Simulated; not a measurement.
# Y2AlN3: what a guessed cell relaxes into, part 3 of 3

Aim: relax a trial structure of Y2AlN3 and see where it ends.

DFT PBE, scalar-relativistic, plane waves, PAW. Earlier steps stand in the parts before.

### Step 5. Spin check on a coarse mesh

input.yaml reads:

```yaml
crystal:
  lattice:
    - [2.1998580426, 1.2700886331, 6.7056186626]
    - [-2.1998580426, 1.2700886331, 6.7056186626]
    - [0.0, -2.5401772661, 6.7056186626]
  atoms:
    - { symbol: "Y", position: [0.2413906316, 0.2413906316, 0.2413906316] }
    - { symbol: "Y", position: [0.7586093684, 0.7586093684, 0.7586093684] }
    - { symbol: Al, position: [0.0, 0.0, 0.0] }
    - { symbol: "N", position: [0.5, 0.5, 0.0], spin: 1.0 }
    - { symbol: "N", position: [0.0, 0.5, 0.5], spin: 1.0 }
    - { symbol: "N", position: [0.5, 0.0, 0.5], spin: 1.0 }
basis:
  ecutwfc: 420
kpoints:
  mp_grid: { grid: [6, 6, 6] }
hamiltonian:
  xc: pbe
scf:
  occupations: { method: gaussian, width: 0.1 }
  lower_state_search: "off"
output:
  forces: true
  stress: true
  eigenvalues: true
  populations: true
magnetization:
  spin_polarized: true
```

Started as:

```sh
dft run input.yaml --threads 1 --pin off --max-ram 2560MiB --backend cpu --events-out ev --progress --plain --runs-dir out
```

Standard output, shortened:

```text
[...]
SCF converged after 21 iterations
Magnetization: 0.0002 μB (20.0001 up, 19.9999 down)
Absolute magnetization: 0.0003 μB (∫|ρ↑−ρ↓|, with the PAW one-centre terms)
Spin contamination: 0.0000 ħ² per cell (⟨S²⟩ above its minimum at these occupations)
[...]
        0.000000       0.000000       0.099818
  P = ⅓ Tr σ = -0.0186 GPa (-0.186 kbar)
--- Band table (eV; the first three rows and the last of 64) ---
[... band rows left out ...]
[...]
--- Löwdin populations: 6 sites ---
  site symbol       q [e]    m [muB]
     0      Y     10.4213     0.0001
     1      Y     10.4213     0.0001
     2     Al      2.5179     0.0000
     3      N      5.4537     0.0000
     4      N      5.4537     0.0000
     5      N      5.4537     0.0000
  spilling = 0.006959 (of n_electrons = 40.000000)
```

Wall time 29 s (1 thread of Intel Xeon Platinum 8488C (Sapphire Rapids), shared host); peak memory 0.5 GiB.

Site by site:

```tsv
atom	Löwdin electrons
Y1	10.42
Y2	10.42
Al3	2.52
N4	5.45
N5	5.45
N6	5.45
```

The Löwdin counts miss 0.28 of the 40 electrons, which the atomic orbitals do not span, so they are no charges.

The same cell is solved with trial moments on N. The largest site moment that stays is 0.00 μB and the cell's total 0.00 μB. The workflow keeps spin only above 0.25 μB on a site, so the next run goes without spin.

### Step 6. Full relaxation

The end of the coarse run is made exact in the group found at a tolerance of 0.06 Å and reduced to its primitive cell.

input.yaml reads:

```yaml
crystal:
  lattice:
    - [2.1998580426, 1.2700886331, 6.7056186626]
    - [-2.1998580426, 1.2700886331, 6.7056186626]
    - [0.0, -2.5401772661, 6.7056186626]
  atoms:
    - { symbol: "Y", position: [0.2413906316, 0.2413906316, 0.2413906316] }
    - { symbol: "Y", position: [0.7586093684, 0.7586093684, 0.7586093684] }
    - { symbol: Al, position: [0.0, 0.0, 0.0] }
    - { symbol: "N", position: [0.5, 0.5, 0.0] }
    - { symbol: "N", position: [0.0, 0.5, 0.5] }
    - { symbol: "N", position: [0.5, 0.0, 0.5] }
basis:
  ecutwfc: 420
kpoints:
  mp_grid: { grid: [12, 12, 12] }
hamiltonian:
  xc: pbe
scf:
  occupations: { method: gaussian, width: 0.1 }
output:
  forces: true
  stress: true
  eigenvalues: true
  write_density: true
  write_potential: true
  elf: true
  volumetric_format: npy
relax:
  adjacent_minimum: "off"
  f_tol: 0.01
  max_steps: 80
  cell: { stress_tol: 0.05 }
```

Started as:

```sh
dft run input.yaml --threads 1 --pin off --max-ram 2560MiB --backend cpu --events-out ev --progress --plain --runs-dir out
```

Standard output:

```text
Warning: RAYON_NUM_THREADS=1 ignored (pool sized by the plan → 1); use --threads N
basis.fft_grid_basis auto: the FFT boxes are laid along the combinations [[1, -1, 0], [0, 1, 0], [0, -1, 1]] of the cell's own vectors, 4.400, 7.171 and 4.400 Å long. The dense box has 30×48×30 points. Along the cell's own vectors, as sized, it would have 48×48×48, 2.56 times as many. Of the 12 symmetry operations that the crystal satisfies within crystal.symmetry.tolerance (time reversal apart; of a slab, those that keep its plane) the dense box along the cell's own vectors carries 12, and the one as laid loses 8 of those. basis.fft_grid_basis: typed keeps the cell's own vectors: state it where this run's energies or levels are differenced outside the engine with another run's, or held beside a run that keeps those vectors. Those combinations have planes normal to reciprocal vector 3, as the cell's own vectors have. Each planar average written beside output.write_density, output.write_potential has a row for each plane of the box: 30. The volumetric files lie along those combinations, not along the cell's own vectors: a cube or XSF file states them, and fields.json those of NumPy files.
[... 10 set-up lines as earlier in the session ...]
Crystal: 6 atoms, lattice volume = 112.414 Å³
Basis set: ecut = 420 eV, 2183 PW (Γ), FFT grids on a1−a2, a2, −a2+a3, exchange–correlation on 60×96×60 points (8 copies of the dense FFT grid, shifted against one another)
Bands: 26, of which v1, the nominal top of the filled ones, is band 20 counted from 1 (19 counted from 0)
[... 1 set-up line as earlier in the session ...]
Space group: R-3m (ITA 166), of the structure as read, at distance tolerance 4.8e-5 Å
k-points: 189 of 1728
[... 10 set-up lines as earlier in the session ...]
SCF iter   1: F=—  HF=-9384.562995 eV  |F-HF|=—  |Δ(HF+E_count)|=         —  Δρ=7.00e-3  dr2=4.21e-2  ethr=1.77e-3  ⟨swp⟩=5.0  Hψ=21860  notcnv=0
preconditioner: auto → Kerker (q_TF=auto, 2.297 Å⁻¹)  [metal: Δε(μ)=0.001 eV  Ē_g=7.683 eV  σ=0.100 eV  W_gap=0.00  n_scr=28 (ndim 8)  ℏωp=17.2 eV  f_vac=0.000  D(μ)=4.11/eV (n_scr^D=28)]
SCF iter   2: F=—  HF=-9384.557816 eV  |F-HF|=—  |Δ(HF+E_count)|=   5.18e-3  Δρ=3.76e-3  dr2=1.70e-2  ethr=1.05e-4  ⟨swp⟩=1.0  Hψ=6429  notcnv=0
SCF iter   3: F=—  HF=-9384.554741 eV  |F-HF|=—  |Δ(HF+E_count)|=   3.08e-3  Δρ=7.92e-4  dr2=9.94e-4  ethr=4.24e-5  ⟨swp⟩=2.4  Hψ=6735  notcnv=0
SCF iter   4: F=—  HF=-9384.554575 eV  |F-HF|=—  |Δ(HF+E_count)|=   1.66e-4  Δρ=1.45e-4  dr2=4.65e-5  ethr=2.49e-6  ⟨swp⟩=1.8  Hψ=4949  notcnv=0
SCF iter   5: F=—  HF=-9384.554609 eV  |F-HF|=—  |Δ(HF+E_count)|=   3.40e-5  Δρ=4.85e-5  dr2=4.12e-6  ethr=1.16e-7  ⟨swp⟩=2.1  Hψ=5514  notcnv=0
SCF iter   6: F=—  HF=-9384.554610 eV  |F-HF|=—  |Δ(HF+E_count)|=   4.39e-7  Δρ=1.26e-5  dr2=4.80e-7  ethr=1.03e-8  ⟨swp⟩=2.3  Hψ=6315  notcnv=0
SCF iter   7: F=-9384.554610 eV  HF=-9384.554610 eV  |F-HF|=3.59e-9  |Δ(HF+E_count)|=   1.42e-8  Δρ=4.42e-6  dr2=2.75e-8  ethr=2.50e-10  ⟨swp⟩=11.2  Hψ=30973  notcnv=0
SCF 1 converged in 7 iterations: F = -9384.554610 eV  dr2 = 2.75e-8
relax step   1: F+E_penalty+E_count = -9384.55460988 eV  Δ(F+E_penalty+E_count) = +0.000e0 eV  max|allowed force component| = 1.355e-1 eV/Å  Δτ_max = 0.0000 Å  P = -0.018 GPa  Ω = 112.414 Å³  (7 SCF iters, dr2 threshold 1.00e-7 eV, accepted)
Crystal: 6 atoms, lattice volume = 111.583 Å³
[... 2 set-up lines as earlier in the session ...]
iter 1 solved again at ethr=1.95e-4 eV; its pass at ethr=3.10e-3 eV (dr2=7.81e-2 eV) is discarded
SCF iter   1: F=—  HF=-9384.565701 eV  |F-HF|=—  |Δ(HF+E_count)|=         —  Δρ=4.10e-3  dr2=7.85e-2  ethr=1.95e-4  ⟨swp⟩=1.0  Hψ=22649  notcnv=0
preconditioner: auto → Kerker (q_TF=auto, 2.300 Å⁻¹)  [metal: Δε(μ)=0.006 eV  Ē_g=7.661 eV  σ=0.100 eV  W_gap=0.03  n_scr=28 (ndim 8)  ℏωp=17.2 eV  f_vac=0.000  D(μ)=3.52/eV (n_scr^D=28)]
SCF iter   2: F=—  HF=-9384.559436 eV  |F-HF|=—  |Δ(HF+E_count)|=   6.26e-3  Δρ=1.45e-3  dr2=1.51e-2  ethr=1.95e-4  ⟨swp⟩=1.0  Hψ=4914  notcnv=0
SCF iter   3: F=—  HF=-9384.557789 eV  |F-HF|=—  |Δ(HF+E_count)|=   1.65e-3  Δρ=4.18e-4  dr2=4.40e-4  ethr=3.78e-5  ⟨swp⟩=1.3  Hψ=4967  notcnv=0
SCF iter   4: F=—  HF=-9384.557721 eV  |F-HF|=—  |Δ(HF+E_count)|=   6.82e-5  Δρ=7.44e-5  dr2=1.21e-5  ethr=1.10e-6  ⟨swp⟩=2.0  Hψ=6645  notcnv=0
SCF iter   5: F=—  HF=-9384.557720 eV  |F-HF|=—  |Δ(HF+E_count)|=   1.09e-6  Δρ=2.44e-5  dr2=9.70e-7  ethr=3.02e-8  ⟨swp⟩=2.1  Hψ=5430  notcnv=0
SCF iter   6: F=-9384.557720 eV  HF=-9384.557720 eV  |F-HF|=7.22e-9  |Δ(HF+E_count)|=   1.04e-7  Δρ=4.50e-6  dr2=4.25e-8  ethr=1.50e-9  ⟨swp⟩=9.7  Hψ=33901  notcnv=0
SCF 2 converged in 6 iterations: F = -9384.557720 eV  dr2 = 4.25e-8
relax step   2: F+E_penalty+E_count = -9384.55771998 eV  Δ(F+E_penalty+E_count) = -3.110e-3 eV  max|allowed force component| = 1.791e-3 eV/Å  Δτ_max = 0.0178 Å  P = -0.205 GPa  Ω = 111.583 Å³  energy of the carried Pulay correction = +1.196e-3 eV  (6 SCF iters, dr2 threshold 6.00e-7 eV, accepted)
Crystal: 6 atoms, lattice volume = 111.224 Å³
Basis set: ecut = 420 eV, 2159 PW (Γ), FFT grids on a1−a2, a2, −a2+a3, exchange–correlation on 60×96×60 points (8 copies of the dense FFT grid, shifted against one another)
iter 1 solved again at ethr=2.75e-5 eV; its pass at ethr=3.10e-3 eV (dr2=1.10e-2 eV) is discarded
SCF iter   1: F=—  HF=-9384.561275 eV  |F-HF|=—  |Δ(HF+E_count)|=         —  Δρ=1.38e-3  dr2=1.09e-2  ethr=2.75e-5  ⟨swp⟩=2.8  Hψ=26229  notcnv=0
preconditioner: auto → Kerker (q_TF=auto, 2.301 Å⁻¹)  [metal: Δε(μ)=0.002 eV  Ē_g=7.709 eV  σ=0.100 eV  W_gap=0.01  n_scr=28 (ndim 8)  ℏωp=17.2 eV  f_vac=0.000  D(μ)=3.77/eV (n_scr^D=28)]
SCF iter   2: F=—  HF=-9384.560459 eV  |F-HF|=—  |Δ(HF+E_count)|=   8.15e-4  Δρ=5.73e-4  dr2=2.39e-3  ethr=2.73e-5  ⟨swp⟩=1.0  Hψ=4914  notcnv=0
SCF iter   3: F=—  HF=-9384.560151 eV  |F-HF|=—  |Δ(HF+E_count)|=   3.09e-4  Δρ=1.49e-4  dr2=1.41e-4  ethr=5.98e-6  ⟨swp⟩=1.0  Hψ=4914  notcnv=0
SCF iter   4: F=—  HF=-9384.560162 eV  |F-HF|=—  |Δ(HF+E_count)|=   1.11e-5  Δρ=5.16e-5  dr2=3.53e-6  ethr=3.51e-7  ⟨swp⟩=1.3  Hψ=4965  notcnv=0
iter 5 did not close the SCF: its close was put off for the readings that it lacked (scf_convergence_deferred on its scf_iter line)
SCF iter   5: F=-9384.560161 eV  HF=-9384.560161 eV  |F-HF|=3.39e-8  |Δ(HF+E_count)|=   6.09e-7  Δρ=1.22e-5  dr2=1.87e-7  ethr=8.82e-9  ⟨swp⟩=2.0  Hψ=7015  notcnv=0
SCF iter   6: F=-9384.560161 eV  HF=-9384.560161 eV  |F-HF|=1.46e-9  |Δ(HF+E_count)|=   4.24e-9  Δρ=2.67e-6  dr2=1.03e-8  ethr=4.66e-10  ⟨swp⟩=6.3  Hψ=31466  notcnv=0
SCF 3 converged in 6 iterations: F = -9384.560161 eV  dr2 = 1.03e-8
relax step   3: F+E_penalty+E_count = -9384.56016122 eV  Δ(F+E_penalty+E_count) = -2.441e-3 eV  max|allowed force component| = 3.259e-3 eV/Å  Δτ_max = 0.0002 Å  P = -0.068 GPa  Ω = 111.224 Å³  energy of the carried Pulay correction = +1.716e-3 eV  (6 SCF iters, dr2 threshold 5.11e-7 eV, accepted)
[... 11 lines left out ...]
relax step   4: F+E_penalty+E_count = -9384.56096065 eV  Δ(F+E_penalty+E_count) = -7.994e-4 eV  max|allowed force component| = 1.765e-3 eV/Å  Δτ_max = 0.0004 Å  P = -0.007 GPa  Ω = 111.016 Å³  energy of the carried Pulay correction = +2.018e-3 eV  (6 SCF iters, dr2 threshold 8.77e-8 eV, accepted)
[... 11 lines left out ...]
relax step   5: F+E_penalty+E_count = -9384.55934543 eV  Δ(F+E_penalty+E_count) = +1.615e-3 eV  max|allowed force component| = 1.824e-3 eV/Å  Δτ_max = 0.0000 Å  P = -0.033 GPa  Ω = 111.016 Å³  stress off target by 5.34e-2 GPa  SCF on the basis re-selected at this cell (its energy is not comparable with the rows above)  (6 SCF iters)
[... 12 lines left out ...]
relax step   6: F+E_penalty+E_count = -9384.55944512 eV  Δ(F+E_penalty+E_count) = -9.969e-5 eV  max|allowed force component| = 5.093e-6 eV/Å  Δτ_max = 0.0002 Å  P = -0.002 GPa  Ω = 110.944 Å³  energy of the carried Pulay correction = +7.860e-5 eV  (6 SCF iters, dr2 threshold 7.13e-9 eV, accepted)
iter 1 solved again at ethr=1.68e-7 eV; its pass at ethr=3.10e-3 eV (dr2=6.73e-5 eV) is discarded
SCF iter   1: F=—  HF=-9384.559326 eV  |F-HF|=—  |Δ(HF+E_count)|=         —  Δρ=3.41e-6  dr2=4.66e-9  ethr=1.68e-7  ⟨swp⟩=3.0  Hψ=34308  notcnv=0
eigensolver tolerance schedule: the retry pair's looser diagonalisation over-reported the residual by 14438.04 of it (diagonalisation noise at 3.63 of the residual, at the tolerance the schedule requests for it); recorded, not acted on — ethr = c·dr2/N_el stays at c = 1.0e-1
preconditioner: auto → Kerker (q_TF=auto, 2.302 Å⁻¹)  [metal: Δε(μ)=0.007 eV  Ē_g=7.747 eV  σ=0.100 eV  W_gap=0.04  n_scr=28 (ndim 8)  ℏωp=17.3 eV  f_vac=0.000  D(μ)=3.85/eV (n_scr^D=28)]
SCF iter   2: F=—  HF=-9384.559368 eV  |F-HF|=—  |Δ(HF+E_count)|=   4.18e-5  Δρ=1.58e-6  dr2=4.94e-10  ethr=1.17e-11  ⟨swp⟩=3.0  Hψ=11046  notcnv=0
SCF iter   3: F=—  HF=-9384.559368 eV  |F-HF|=—  |Δ(HF+E_count)|=   1.42e-9  Δρ=6.63e-7  dr2=1.36e-10  ethr=1.24e-12  ⟨swp⟩=2.4  Hψ=7277  notcnv=0
iter 4 did not close the SCF: its close was put off for the readings that it lacked (scf_convergence_deferred on its scf_iter line)
SCF iter   4: F=-9384.559368 eV  HF=-9384.559368 eV  |F-HF|=1.82e-12  |Δ(HF+E_count)|=  3.00e-10  Δρ=9.17e-8  dr2=1.63e-11  ethr=1.00e-12  ⟨swp⟩=1.3  Hψ=5667  notcnv=0
iter 5 did not close the SCF: its close was put off for the readings that it lacked (scf_convergence_deferred on its scf_iter line)
SCF iter   5: F=-9384.559368 eV  HF=-9384.559368 eV  |F-HF|=3.64e-12  |Δ(HF+E_count)|=  1.82e-12  Δρ=2.84e-8  dr2=1.05e-12  ethr=1.00e-12  ⟨swp⟩=1.0  Hψ=4914  notcnv=0
iter 6 did not close the SCF: its close was put off for the readings that it lacked (scf_convergence_deferred on its scf_iter line)
SCF iter   6: F=-9384.559368 eV  HF=-9384.559368 eV  |F-HF|=3.64e-12  |Δ(HF+E_count)|=  3.64e-12  Δρ=9.95e-9  dr2=1.15e-13  ethr=1.00e-12  ⟨swp⟩=1.0  Hψ=4914  notcnv=0
iter 7 did not close the SCF: its close was put off for the readings that it lacked (scf_convergence_deferred on its scf_iter line)
SCF iter   7: F=-9384.559368 eV  HF=-9384.559368 eV  |F-HF|=1.82e-12  |Δ(HF+E_count)|=  3.64e-12  Δρ=5.12e-9  dr2=3.44e-14  ethr=1.00e-12  ⟨swp⟩=1.0  Hψ=4914  notcnv=0
SCF iter   8: F=-9384.559368 eV  HF=-9384.559368 eV  |F-HF|=1.82e-12  |Δ(HF+E_count)|=    0.00e0  Δρ=2.09e-9  dr2=5.18e-15  ethr=1.00e-12  ⟨swp⟩=2.0  Hψ=12285  notcnv=0
SCF 7 converged in 8 iterations: F = -9384.559368 eV  dr2 = 5.18e-15
relax step   7: F+E_penalty+E_count = -9384.55936784 eV  Δ(F+E_penalty+E_count) = +7.728e-5 eV  max|allowed force component| = 2.109e-5 eV/Å  Δτ_max = 0.0000 Å  P = -0.003 GPa  Ω = 110.944 Å³  stress off target by 4.91e-3 GPa  SCF on the basis re-selected at this cell (its energy is not comparable with the rows above)  (8 SCF iters)
basis re-selected at this cell: Δ(F+E_penalty+E_count) = +7.728e-5 eV, ΔP = -0.001 GPa vs the last step (what re-selecting the basis moved, of the pressure what is left beyond the Pulay correction that the steps carried, after the strain that the cell walked since its last selection, with what the two solves' SCF thresholds leave and, on support functions, any second-order correction that the steps lacked; it is no measure of the basis error at this ecutwfc). This SCF's stress stands 4.91e-3 GPa from its target on what of the cell is left free (relax.cell.stress_tol is 5.00e-2 GPa) and its largest allowed force component is 2.11e-5 eV/Å (relax.f_tol is 1.00e-2 eV/Å): within both
SCF converged after 8 iterations
Free energy (F): -9384.559368 eV
Harris-Foulkes:  -9384.559368 eV  (|F-HF|=1.82e-12)
Internal energy: -9384.540094 eV  (E = F + TS)
E sigma→0 (E₀):  -9384.549731 eV
Entropy (-TS):   -0.019274 eV (-3.212 meV/atom)
Fermi energy:    8.057939 eV
--- Per-component energies (eV) ---
  E_band       = -260.154964
  E_kinetic    = 1015.398680
  E_local      = -2591.977216  (includes V_loc(G=0)·N_el)
  E_nonlocal   = 248.766993
  E_hartree    = 942.926060
  E_xc         = -565.258114
  E_vxc        = -654.461137  (∫ρ·V_xc dr)
  E_paw        = -6496.511903  (= ΣΔE_a)
  E_vpaw       = -163.734656  (= ΣTr[D̂ρ^β])
  E_aug_tail   = 0.000252  (compensation charges beyond the density's cutoff)
  E_ewald      = -1937.884845
  E_smearing   = -0.019274  (= −TS)
  E_closure    = 0.000000  (closes the sum)
  Σ components = -9384.559368   (vs F -9384.559368, Δ=0.00e0)
--- Forces (eV/Å), atoms counted from 1 ---
  atom   1  Y     -0.00000000     0.00000000     0.00002109
  atom   2  Y      0.00000000    -0.00000000    -0.00002109
  atom   3  Al     0.00000000     0.00000000     0.00000000
  atom   4  N      0.00000000     0.00000000     0.00000000
  atom   5  N      0.00000000     0.00000000    -0.00000000
  atom   6  N     -0.00000000     0.00000000    -0.00000000
  max |Σ_I F_I| component: 2.89e-18 eV/Å
--- Stress (GPa, compression-positive) ---
       -0.004907      -0.000000       0.000000
       -0.000000      -0.004907       0.000000
        0.000000       0.000000       0.000551
  P = ⅓ Tr σ = -0.0031 GPa (-0.031 kbar)
--- Band table (eV; the first three rows and the last of 189) ---
  k-point 0: bands = ["-34.3209", "-34.3062", "-14.8450", "-14.4310", "-14.4211", "-14.4211", "-14.3646", "-14.3646", "-8.3689", "-4.2585", "-4.2585", "1.1938", "1.6527", "1.6527", "3.1282", "5.0938", "5.7128", "5.7128", "7.6821", "8.2440", "9.4289", "10.0419", "10.0419", "10.5766", "10.5766", "10.8583"]
  k-point 1: bands = ["-34.3205", "-34.3062", "-14.8364", "-14.4362", "-14.4246", "-14.4213", "-14.3705", "-14.3667", "-8.3281", "-4.3967", "-4.2831", "1.3288", "1.6290", "1.7696", "3.1680", "5.1667", "5.6996", "5.7064", "7.8096", "8.2295", "9.2675", "10.0283", "10.1297", "10.3646", "10.5967", "10.6255"]
  k-point 2: bands = ["-34.3192", "-34.3064", "-14.8113", "-14.4517", "-14.4340", "-14.4218", "-14.3867", "-14.3728", "-8.2070", "-4.7582", "-4.3479", "1.2922", "1.9875", "2.1087", "3.2845", "5.2243", "5.6623", "5.8303", "7.9707", "8.3538", "8.8096", "9.8385", "10.0225", "10.2793", "10.3317", "10.6440"]
  k-point 188: bands = ["-34.3172", "-34.3099", "-14.7563", "-14.5329", "-14.3957", "-14.3957", "-14.3904", "-14.3904", "-8.3313", "-4.2529", "-4.2529", "1.1977", "1.6578", "1.6578", "2.6468", "5.5843", "5.5843", "5.7495", "6.9453", "9.4285", "9.4997", "9.4997", "10.2247", "10.4282", "10.7582", "10.7582"]
--- Relaxed structure (5 steps of the walk, 5 accepted, 2 SCFs on fresh bases) ---
  F+E_penalty+E_count = -9384.55936784 eV   max|allowed force component| = 2.109e-5 eV/Å   (the final SCF, on the basis selected at the relaxed cell)
  cell:  # Å, volume = 110.9442 Å³
    - [2.1827900887142584, 1.2602344453203311, 6.721866647289829]
    - [-2.1827900887142584, 1.2602344453203311, 6.721866647289829]
    - [-3.293857518277632e-33, -2.520468890590541, 6.721866647299226]
  atoms:
    - { symbol: Y, position: [0.24050699635512757, 0.24050699635512757, 0.24050699635512757] }
    - { symbol: Y, position: [0.7594930036448725, 0.7594930036448725, 0.7594930036448726] }
    - { symbol: Al, position: [-4.491267477160961e-22, -4.491267477160121e-22, -4.491267477120251e-22] }
    - { symbol: N, position: [0.5000000000000001, 0.5000000000000001, 0.0] }
    - { symbol: N, position: [0.0, 0.5, 0.5000000000000001] }
    - { symbol: N, position: [0.5, 0.0, 0.5000000000000001] }
```

Wall time 3.7 min (1 thread of Intel Xeon Platinum 8488C (Sapphire Rapids), shared host); peak memory 0.76 GiB.

Relaxation path:

```
step  E - E(step 1) (eV/cell)  largest force component (eV/Å)  pressure (GPa)  volume (Å³)
   1                   0.0000                          0.1355           -0.02       112.41
   2                  -0.0031                          0.0018           -0.21       111.58
   3                  -0.0056                          0.0033           -0.07       111.22
   4                  -0.0064                          0.0018           -0.01       111.02
   5                  -0.0047                          0.0018           -0.03       111.02
   6                  -0.0048                          0.0000            0.00       110.94
   7                  -0.0048                          0.0000            0.00       110.94
```

Step 1 is the start. Steps 5, 7 each repeat the geometry before them on a plane-wave basis chosen anew, so the energy can jump there without any move.

Lengths and angles in the start's conventional setting:

|  | before | after | change |
| --- | --- | --- | --- |
| a (Å) | 4.400 | 4.366 | -0.8 % |
| b (Å) | 4.400 | 4.366 | -0.8 % |
| c (Å) | 20.117 | 20.166 | +0.2 % |
| volume (Å³/atom) | 18.74 | 18.49 | -1.3 % |
| shortest distance (Å) | 2.200 | 2.183 | -0.8 % |
| space group (0.01 Å) | R-3m | R-3m | same |

The run keeps the 12 symmetry operations of the start, so it could not have lowered the symmetry.

The maps below are laid out on this run's own conventional cell (a, b, c = 4.366, 4.366, 20.166 Å).

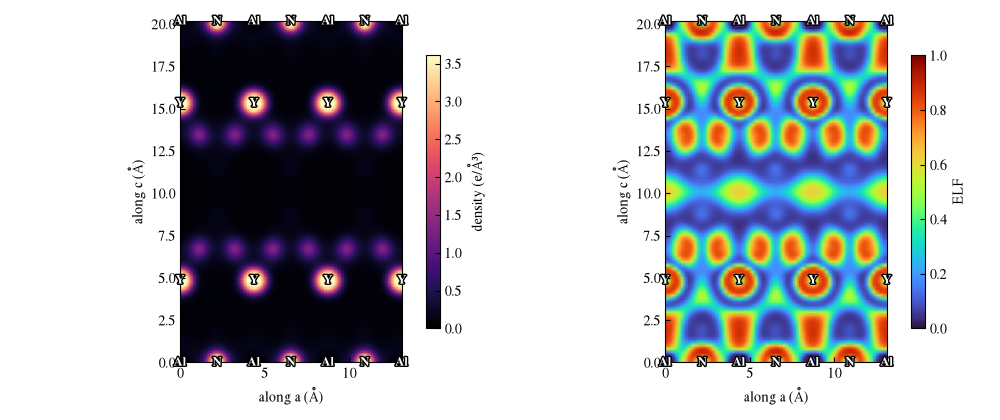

Density (left) and ELF (right) in a lattice plane of the grid's cell (edges 4.37 and 20.17 Å, at 0.000 of the third edge), which holds Y and Al and N. Only atoms in the plane are labelled. Both are smooth fields of the valence electrons: close to the nuclei they are not physical.

Outside the cores ELF peaks at 0.90 in the shell around N, 0.6 Å from N; 0.88 between the atoms, 1.8 Å from Al.

### Step 7. Results

This closing draws on all 3 parts. Changes of volume or cell count from the first structure of part 1.

| quantity | value |
| --- | --- |
| symmetry at the end (tolerance 0.05 Å) | space group R-3m (No. 166) |
| conventional cell | a = 4.366 Å, b = 4.366 Å, c = 20.166 Å, α = 90.00°, β = 90.00°, γ = 120.00° |
| volume | 18.49 Å³/atom |
| energy over the elements (uncorrected; H, N, O, F and Cl as molecules) | +0.39 eV/atom |
| gap on the mesh | none (metal) |

**Reading.** The space group R-3m (No. 166) is kept, and the volume per atom grows by 11.4 % from the first guess. The formation energy is positive, so the separate elements lie lower. No finished test with a distortion of lower symmetry is shown, so the end may be a saddle point. Other magnetic orders were not searched.
